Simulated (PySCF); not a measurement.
# C4H11BS (SMILES BSCCCC): what the fields show

```xyz
17

B     2.8057    0.7424   -0.7099
S     2.1286   -0.8264   -0.3629
C     1.0837   -0.5380    1.1266
C    -0.2100    0.1893    0.7967
C    -1.1365   -0.6419   -0.0871
C    -2.4132    0.1139   -0.4320
H     2.5615    1.6577   -0.0264
H     3.5077    0.8218   -1.6381
H     1.6837    0.0276    1.8379
H     0.8785   -1.5275    1.5335
H    -0.7186    0.4280    1.7352
H     0.0216    1.1324    0.2949
H    -0.6088   -0.9089   -1.0050
H    -1.3902   -1.5697    0.4302
H    -3.0629   -0.4977   -1.0529
H    -2.1828    1.0280   -0.9749
H    -2.9551    0.3810    0.4727
```

Geometry: GFN2-xTB.

Computed with PySCF 2.14.0, PBE0/pcSseg-1, SCF density, gas phase, non-relativistic.

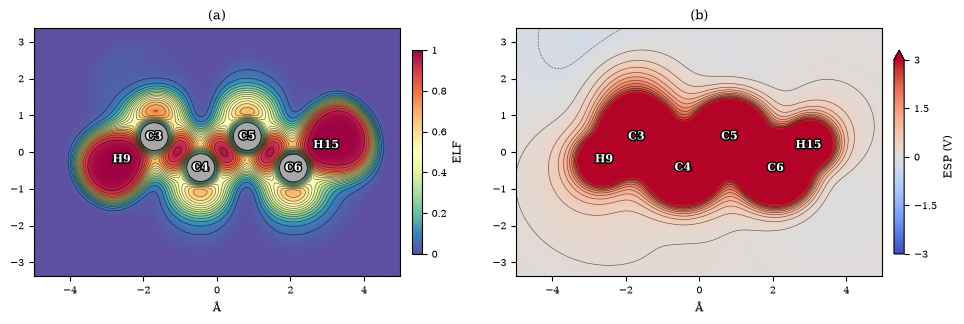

Figure 1. (a) electron localisation function; (b) molecular electrostatic potential on the plane of atoms C4, C5 and C6. Grey discs cover the atomic cores in the ELF map.

> What do the fields say about this system?

Atoms in the plane: C and H.
C–C (1.52 Å): the ELF peaks at about 0.95 between the atoms, as expected for a covalent bond.
C–H (1.09 Å): the ELF climbs to about 1 towards the hydrogen, as it does in any bond to H: an ordinary covalent bond to hydrogen.
The potential has no marked negative region in this plane.

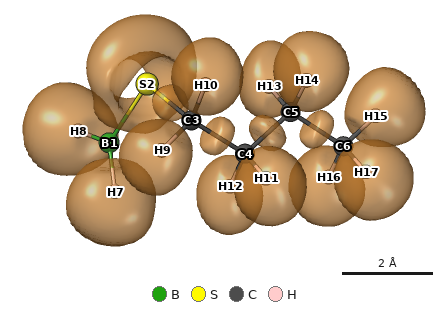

Figure 2. Isosurface of the electron localisation function at 0.8 (orange), seen from one side. Only the valence region is drawn (cores and ρ < 0.01 e/Å³ removed).

> Describe the localisation domains.

The ELF exceeds this value in three regions between bonded C–C atoms (shared pairs), one region between bonded C–S atoms (shared pairs), eleven regions around hydrogen nuclei and one region on S in which the atom's valence shell and bonds are merged.


 B–S (1.74 Å): the ELF peaks at about 0.95 between the atoms, as expected for localised, covalent bonding.

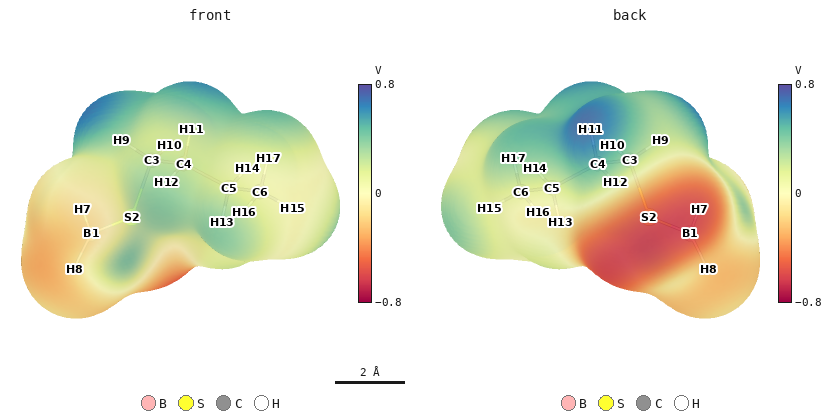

Figure 3. The molecular electrostatic potential painted on the density surface at 0.001 e/bohr³, seen from the front and from behind; the colour scale runs from red (negative) to blue (positive).

> Which sites attract a positive test charge, and which a negative one?

A positive charge is drawn to the negative regions and a negative charge to the positive ones. The most negative region (about −0.6 V) lies over S2, the most positive (about +0.7 V) over H9 and H10.

> How polar is the molecule by this calculation?

Its dipole moment is 1.88 D.

Time and hardware: the PBE0/pcSseg-1 NMR shielding run behind this (17 atoms in its input) took 55 s (wall time) on one thread of AMD EPYC, with a peak memory of 0.75 GiB. The host was shared, so the time is rough.
